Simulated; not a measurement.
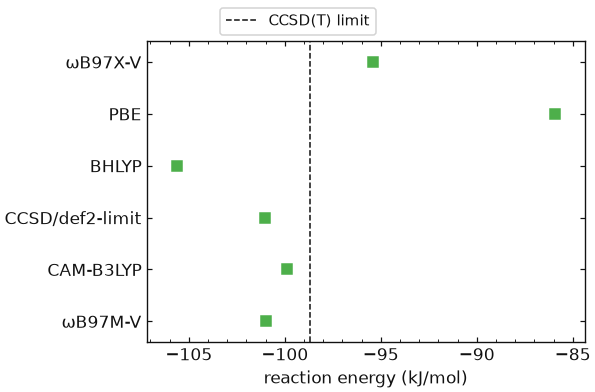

Electronic reaction energy of Si₂H₃Cl₃ (Cl[SiH2][SiH](Cl)Cl) + HBr (Br) → SiH₂BrCl (Cl[SiH2]Br) + SiH₂Cl₂ (Cl[SiH2]Cl) (SMILES in brackets) at several levels (functionals in def2-TZVPP unless a basis is named), isolated molecules at PBE0-D4 triple-zeta geometries, minima by their frequencies, no zero-point or thermal terms. The line is frozen-core CCSD(T) at the basis limit (MP2 extrapolated from triple and quadruple zeta, plus CCSD(T) less MP2 in a smaller set). No dispersion term is added to PBE, BHLYP and CAM-B3LYP.

Question: Which level comes closest to the line (CCSD(T) limit), and which misses most?

Answer: Closest CAM-B3LYP (−99.9 kJ/mol), against −98.7 kJ/mol; farthest PBE (−86.0 kJ/mol).

Question: Give the values.

Answer:
| level | kJ/mol | less CCSD(T) limit |
| --- | --- | --- |
| ωB97X-V | −95.4 | 3.3 |
| PBE | −86.0 | 12.7 |
| BHLYP | −105.6 | −6.9 |
| CCSD/def2-limit | −101.1 | −2.4 |
| CAM-B3LYP | −99.9 | −1.2 |
| ωB97M-V | −101.0 | −2.3 |
| CCSD(T) limit | −98.7 | 0.0 |

Caveats: no scalar relativity up to krypton; outer-core shells are correlated without core-valence functions, which makes the correlated values less sure; one conformer of each flexible molecule.
